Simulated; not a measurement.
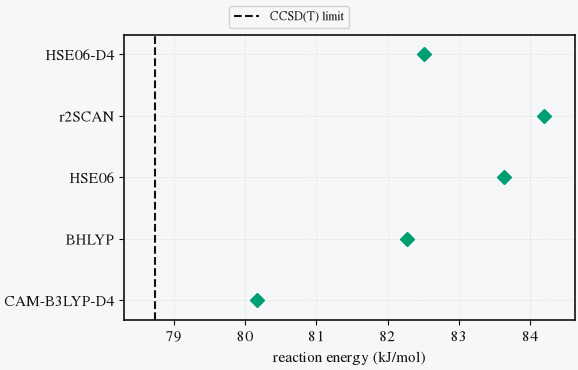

Electronic reaction energy of C₄H₁₁B (CBC(C)C) + C₂H₈BN (BNCC) → C₃H₁₀BN (BN(C)CC) + C₃H₉B (BC(C)C) (SMILES in brackets) at several levels (functionals in def2-TZVPP unless a basis is named), isolated molecules at PBE0-D4 triple-zeta geometries, minima by their frequencies, no zero-point or thermal terms. The line is frozen-core CCSD(T) at the basis limit (MP2 extrapolated from triple and quadruple zeta, plus CCSD(T) less MP2 in a smaller set). No dispersion term is added to r2SCAN, HSE06 and BHLYP.

> What do zero-point energy and temperature add?

Zero-point change −1.1 kJ/mol; at 298.15 K and 1 bar the CCSD(T) limit plus thermal terms gives an enthalpy of reaction of 75.8 and a free energy of 84.6 kJ/mol (harmonic PBE0-D4 modes, ideal gas).

> What range do the values span, the line included?

From 78.7 kJ/mol (CCSD(T) limit) to 84.2 kJ/mol (r2SCAN).

Known limits of this run: one conformer of each flexible molecule.
